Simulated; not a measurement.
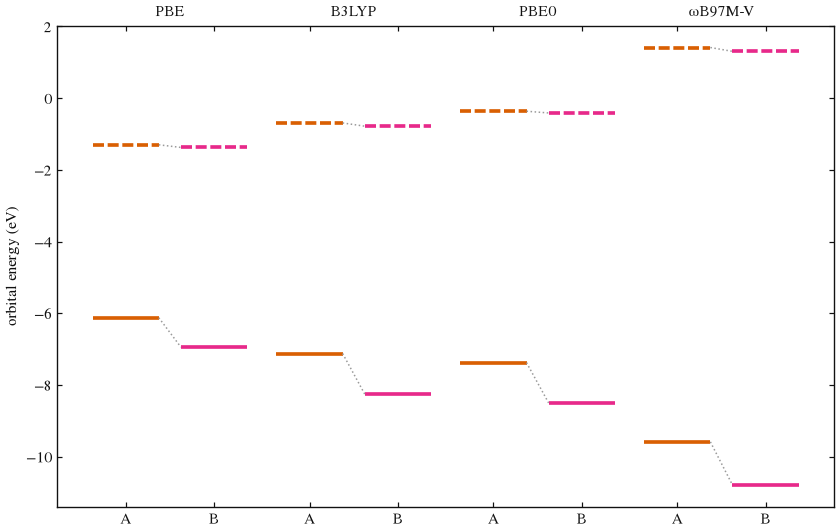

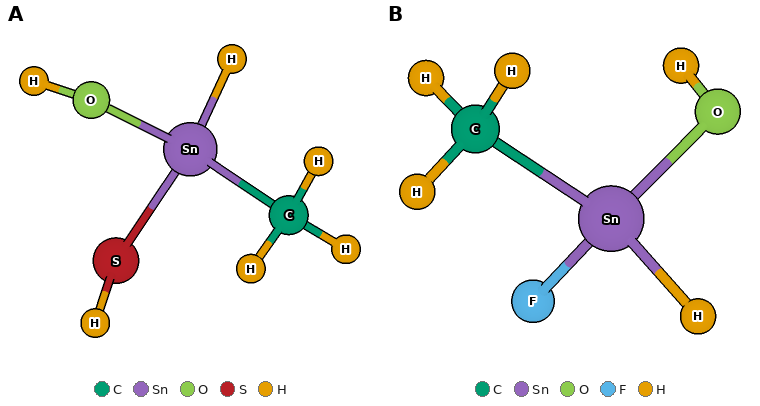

One change: A, CH₆OSSn (SMILES [CH3][Sn@H]([OH])[SH]), becomes B, CH₅FOSn (SMILES [CH3][Sn@H]([OH])[F]). SH on Sn is replaced by F. HOMO (solid) and LUMO (dashed) computed in def2-TZVPP at PBE0-D4/def2-TZVP geometries, both minima by their frequencies, gas phase. Empty levels above zero depend strongly on the basis.

What does the change do to HOMO and LUMO?

Answer. PBE: the HOMO falls by 0.82 eV, the LUMO falls by 0.07 eV, and the separation goes from 4.82 to 5.57 eV. B3LYP: the HOMO falls by 1.13 eV, the LUMO falls by 0.09 eV, and the separation goes from 6.43 to 7.47 eV. PBE0: the HOMO falls by 1.12 eV, the LUMO falls by 0.05 eV, and the separation goes from 7.01 to 8.09 eV. ωB97M-V: the HOMO falls by 1.20 eV, the LUMO falls by 0.11 eV, and the separation goes from 11.00 to 12.09 eV.

Do the functionals agree on the effect?

Answer. They agree on the direction for both levels; the HOMO shift lies between −1.20 and −0.82 eV and the LUMO shift between −0.11 and −0.05 eV, while the separations themselves differ by up to 6.5 eV between functionals.

Note: core potentials past krypton; spin-orbit coupling is left out, and with Sn it can shift these values.
